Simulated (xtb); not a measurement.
## Geometry relaxation, with input and output: C₂H₂F₂Ge (part 1 of 2)

System: C₂H₂F₂Ge, SMILES F[C]1=[C](F)[GeH2]1.
Method: GFN2-xTB (xtb 6.7.1).

The geometry comes from this level: GFN2-xTB.

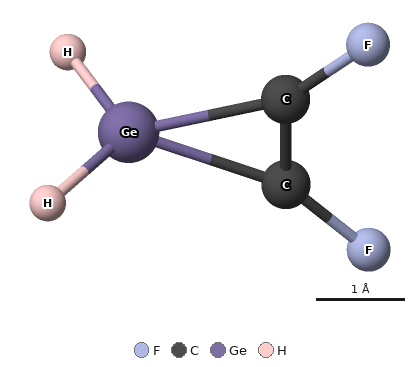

Figure 1. The structure as given in the input (ball-and-stick view, seen at a tilt). Sticks mark near contacts. Bond lengths as drawn: C–C 1.33 Å, C–F 1.34 Å, C–Ge 1.93 Å and Ge–H 1.51 Å.

The input (struc.tmol)
```
$coord
      1.767064001876     -2.437425447326      3.210720274784  f
      0.744382017751     -1.080413117232      1.342726000592  c
     -0.326506879813     -1.628225823500     -0.869633065292  c
     -0.807026438783     -3.764693488218     -2.124278931214  f
     -0.303622296444      1.973781142649     -0.337996414651  ge
     -2.678913548792      3.326862842404      0.449433564220  h
      1.604604246942      3.610094993963     -1.670990325700  h
$end
```

Run on 1 thread of Intel Xeon @ 2.70GHz, 189 GiB of memory available, shared host.

Launch command:
```bash
xtb struc.tmol --gfn 2 -o vtight > struc.out 2> xtb.err
```

What the program printed
```
* xtb version 6.7.1
   ID    Z sym.   atoms
    1    9 f      1, 4
    2    6 c      2, 3
    3   32 ge     5
    4    1 h      6, 7

           -------------------------------------------------
          |                Calculation Setup                |
           -------------------------------------------------

          program call               : xtb struc.tmol --gfn 2 -o vtight
          coordinate file            : struc.tmol
          omp threads                :                     1

           -------------------------------------------------
          |                 G F N 2 - x T B                 |
           -------------------------------------------------

      * Hamiltonian:
        H0-scaling (s, p, d)           1.850000    2.230000    2.230000
        zeta-weighting                 0.500000
      * Dispersion:
        s8                             2.700000
        a1                             0.520000
        a2                             5.000000
        s9                             5.000000
      * Repulsion:
        kExp                           1.500000    1.000000
        rExp                           1.000000
      * Coulomb:
        alpha                          2.000000
        third order                    shell-resolved
        anisotropic                    true
        a3                             3.000000
        a5                             4.000000
        cn-shift                       1.200000
        cn-exp                         4.000000
        max-rad                        5.000000

          ...................................................
          :                      SETUP                      :
          :.................................................:
          :  # basis functions                  28          :
          :  # atomic orbitals                  27          :
          :  # shells                           13          :
          :  # electrons                        28          :
          :  max. iterations                   250          :
          :  Hamiltonian                  GFN2-xTB          :
          :  restarted?                      false          :
          :  GBSA solvation                  false          :
          :  PC potential                    false          :
          :  electronic temp.          300.0000000     K    :
          :  accuracy                    1.0000000          :
          :  -> integral cutoff          0.2500000E+02      :
          :  -> integral neglect         0.1000000E-07      :
          :  -> SCF convergence          0.1000000E-05 Eh   :
          :  -> wf. convergence          0.1000000E-03 e    :
          :  Broyden damping             0.4000000          :
          :  net charge                          0          :
          :  unpaired electrons                  0          :
          ...................................................

 iter      E             dE          RMSdq      gap      omega  full diag
   1    -16.4157320 -0.164157E+02  0.736E+00    3.52       0.0  T
   2    -16.2596935  0.156039E+00  0.109E+01    4.18       1.0  T
   3    -16.6423904 -0.382697E+00  0.450E+00    4.82       1.0  T
   4    -16.6129674  0.294230E-01  0.351E+00    4.37       1.0  T
   5    -16.6655258 -0.525584E-01  0.454E-01    4.91       1.0  T
   6    -16.6662362 -0.710330E-03  0.108E-01    4.93       1.0  T
   7    -16.6662337  0.245990E-05  0.639E-02    4.93       1.0  T
   8    -16.6662494 -0.157198E-04  0.247E-02    4.93       1.5  T
   9    -16.6662492  0.200018E-06  0.134E-02    4.93       2.8  T
  10    -16.6662496 -0.360530E-06  0.142E-03    4.93      26.6  T
  11    -16.6662496 -0.115060E-08  0.705E-04    4.93      53.6  T
  12    -16.6662496 -0.684924E-09  0.387E-04    4.93      97.7  T

   *** convergence criteria satisfied after 12 iterations ***

         #    Occupation            Energy/Eh            Energy/eV
      -------------------------------------------------------------
         1        2.0000           -0.8282398             -22.5376
       ...           ...                  ...                  ...
         8        2.0000           -0.5365684             -14.6008
         9        2.0000           -0.5229809             -14.2310
        10        2.0000           -0.5217163             -14.1966
        11        2.0000           -0.4842532             -13.1772
        12        2.0000           -0.4355411             -11.8517
        13        2.0000           -0.4194728             -11.4144
        14        2.0000           -0.4175469             -11.3620 (HOMO)
        15                         -0.2362910              -6.4298 (LUMO)
        16                         -0.2340081              -6.3677
        17                         -0.2063646              -5.6155
        18                         -0.1316185              -3.5815
        19                         -0.0634436              -1.7264
       ...                                ...                  ...
        27                          1.0196751              27.7468
      -------------------------------------------------------------
                  HL-Gap            0.1812560 Eh            4.9322 eV
             Fermi-level           -0.3269190 Eh           -8.8959 eV

 SCC (total)                   0 d,  0 h,  0 min,  0.005 sec
 SCC setup                      ...        0 min,  0.000 sec (  1.872%)
 Dispersion                     ...        0 min,  0.000 sec (  0.781%)
 classical contributions        ...        0 min,  0.000 sec (  0.296%)
 integral evaluation            ...        0 min,  0.001 sec ( 16.000%)
 iterations                     ...        0 min,  0.002 sec ( 51.905%)
 molecular gradient             ...        0 min,  0.001 sec ( 26.865%)
 printout                       ...        0 min,  0.000 sec (  2.128%)

         :::::::::::::::::::::::::::::::::::::::::::::::::::::
         ::                     SUMMARY                     ::
         :::::::::::::::::::::::::::::::::::::::::::::::::::::
         :: total energy             -16.564972254359 Eh    ::
         :: gradient norm              0.000829915561 Eh/a0 ::
         :: HOMO-LUMO gap              4.932225908658 eV    ::
         ::.................................................::
         :: SCC energy               -16.666247942439 Eh    ::
         :: -> isotropic ES            0.017459993699 Eh    ::
         :: -> anisotropic ES          0.000609381699 Eh    ::
         :: -> anisotropic XC         -0.005411926033 Eh    ::
         :: -> dispersion             -0.003412859155 Eh    ::
         :: repulsion energy           0.101275688080 Eh    ::
         :: add. restraining           0.000000000000 Eh    ::
         :: total charge               0.000000000000 e     ::
         :::::::::::::::::::::::::::::::::::::::::::::::::::::

      -----------------------------------------------------------
     |                   =====================                   |
     |                        A N C O P T                        |
     |                   =====================                   |
     |               Approximate Normal Coordinate               |
     |                Rational Function Optimizer                |
      -----------------------------------------------------------
      -----------------------------------------------------------
     |                   =====================                   |
     |                        A N C O P T                        |
     |                   =====================                   |
     |               Approximate Normal Coordinate               |
     |                Rational Function Optimizer                |
      -----------------------------------------------------------

          ...................................................
          :                      SETUP                      :
          :.................................................:
          :   optimization level         verytight          :
          :   max. optcycles                   200          :
          :   ANC micro-cycles                  20          :
          :   degrees of freedom                15          :
          :.................................................:
          :   RF solver                   davidson          :
          :   write xtbopt.log                true          :
          :   linear?                        false          :
          :   energy convergence         0.1000000E-06 Eh   :
          :   grad. convergence          0.2000000E-03 Eh/α :
          :   maxmium RF displ.          1.0000000          :
          :   Hlow (freq-cutoff)         0.1000000E-01      :
          :   Hmax (freq-cutoff)         5.0000000          :
          :   S6 in model hess.         20.0000000          :
          ...................................................

generating ANC from exact Hessian ...
Using Lindh-Hessian (1995)
 Shifting diagonal of input Hessian by    5.9376226015001414E-003
 Lowest  eigenvalues of input Hessian
    0.000000    0.000000    0.000000    0.000000    0.000000    0.000000
    0.010000    0.013114    0.014508    0.027127    0.040301    0.095901
    0.182586    0.196435    0.203775    0.523637    0.576488    0.624466
 Highest eigenvalues
    0.523637    0.576488    0.624466    0.910717    1.652799    2.180298

........................................................................
.............................. CYCLE    1 ..............................
........................................................................

 iter      E             dE          RMSdq      gap      omega  full diag
   1    -16.6662496 -0.166662E+02  0.402E-05    4.93       0.0  T
   2    -16.6662496  0.427036E-11  0.745E-05    4.93     507.0  T
   3    -16.6662496 -0.887113E-11  0.489E-05    4.93     772.9  T
     SCC iter.                  ...        0 min,  0.001 sec
     gradient                   ...        0 min,  0.001 sec
 * total energy  :   -16.5649723 Eh     change       -0.8130421E-09 Eh
   gradient norm :     0.0008279 Eh/α   predicted     0.0000000E+00 (-100.00%)
   displ. norm   :     0.0167752 α      lambda       -0.2598276E-05
   maximum displ.:     0.0123160 α      in ANC's #1, #2, #3, ...

........................................................................
.............................. CYCLE    2 ..............................
........................................................................

 iter      E             dE          RMSdq      gap      omega  full diag
   1    -16.6662165 -0.166662E+02  0.839E-02    4.93       0.0  T
   2    -16.6662165 -0.546185E-08  0.498E-02    4.93       1.0  T
   3    -16.6662146  0.189622E-05  0.206E-02    4.93       1.8  T
   4    -16.6662167 -0.202679E-05  0.870E-04    4.93      43.4  T
   5    -16.6662167  0.105698E-08  0.817E-04    4.93      46.3  T
   6    -16.6662167 -0.218649E-08  0.350E-04    4.93     107.9  T
     SCC iter.                  ...        0 min,  0.001 sec
     gradient                   ...        0 min,  0.001 sec
 * total energy  :   -16.5649740 Eh     change       -0.1708815E-05 Eh
   gradient norm :     0.0003464 Eh/α   predicted    -0.1300301E-05 ( -23.91%)
   displ. norm   :     0.0046589 α      lambda       -0.4910696E-06
   maximum displ.:     0.0031010 α      in ANC's #1, #2, #4, ...

........................................................................
.............................. CYCLE    3 ..............................
........................................................................

 iter      E             dE          RMSdq      gap      omega  full diag
   1    -16.6662199 -0.166662E+02  0.180E-02    4.93       0.0  T
   2    -16.6662199  0.138334E-07  0.953E-03    4.93       4.0  T
   3    -16.6662196  0.292208E-06  0.105E-02    4.93       3.6  T
   4    -16.6662200 -0.346145E-06  0.110E-03    4.93      34.2  T
   5    -16.6662200 -0.473824E-08  0.422E-04    4.93      89.6  T
   6    -16.6662200 -0.559012E-09  0.159E-04    4.93     237.9  T
     SCC iter.                  ...        0 min,  0.001 sec
     gradient                   ...        0 min,  0.001 sec
 * total energy  :   -16.5649744 Eh     change       -0.4229588E-06 Eh
   gradient norm :     0.0001639 Eh/α   predicted    -0.2463030E-06 ( -41.77%)
   displ. norm   :     0.0020756 α      lambda       -0.1136265E-06
   maximum displ.:     0.0011355 α      in ANC's #2, #7, #1, ...

........................................................................
.............................. CYCLE    4 ..............................
........................................................................

 iter      E             dE          RMSdq      gap      omega  full diag
   1    -16.6662371 -0.166662E+02  0.936E-03    4.93       0.0  T
   2    -16.6662371  0.165203E-07  0.614E-03    4.93       6.2  T
   3    -16.6662371 -0.588218E-08  0.500E-03    4.93       7.6  T
   4    -16.6662372 -0.693776E-07  0.229E-04    4.93     164.8  T
   5    -16.6662372  0.583249E-10  0.202E-04    4.93     187.3  T
     SCC iter.                  ...        0 min,  0.001 sec
     gradient                   ...        0 min,  0.001 sec
 * total energy  :   -16.5649745 Eh     change       -0.1177121E-06 Eh
   gradient norm :     0.0001307 Eh/α   predicted    -0.5651047E-07 ( -51.99%)
   displ. norm   :     0.0016599 α      lambda       -0.7025685E-07
   maximum displ.:     0.0011948 α      in ANC's #7, #1, #11, ...

........................................................................
.............................. CYCLE    5 ..............................
........................................................................
```

Time and hardware: the xtb run behind this (7 atoms in its input) took 0.06 s of wall time on one thread of Intel Xeon at 2.7 GHz. The machine was shared with other jobs.
